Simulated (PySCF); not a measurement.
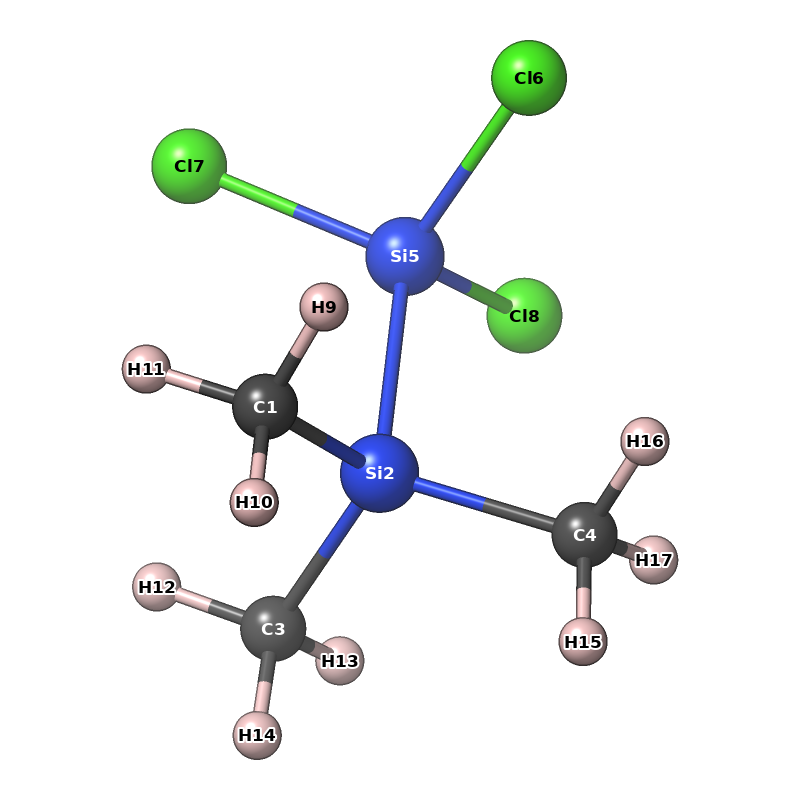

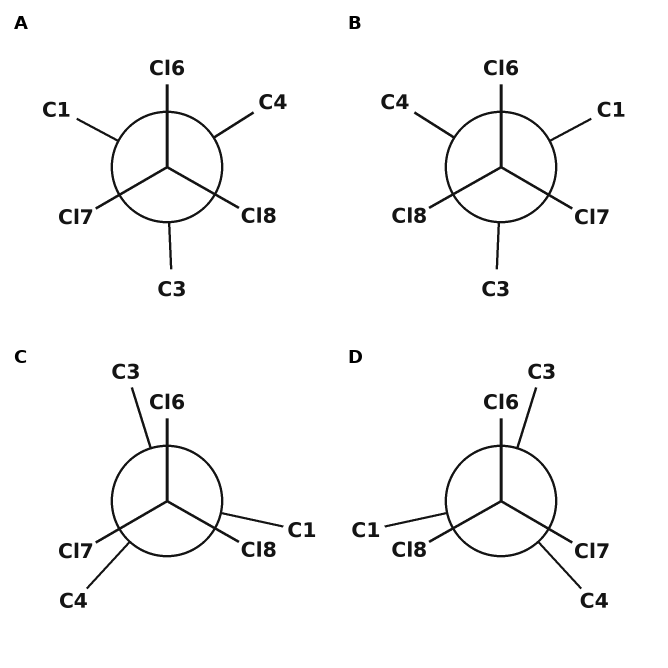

Atoms fade into the background with distance from the viewer. Bonds that would overlap in a projection are set slightly apart. The geometry was computed by an optimisation with PBE0-D3(BJ)/def2-SVP. No frequency run is at hand to confirm it as a minimum.

### Which Newman projection shows the view along Si5–Si2, with Si5 in front?

B. The torsion angle Cl6–Si5–Si2–C1 is 62°, synclinal (gauche).

Time and hardware: the PBE0-D3(BJ)/def2-SVP geometry optimisation behind this (17 atoms in its input) took 90 s of wall time on one thread (processor not recorded).
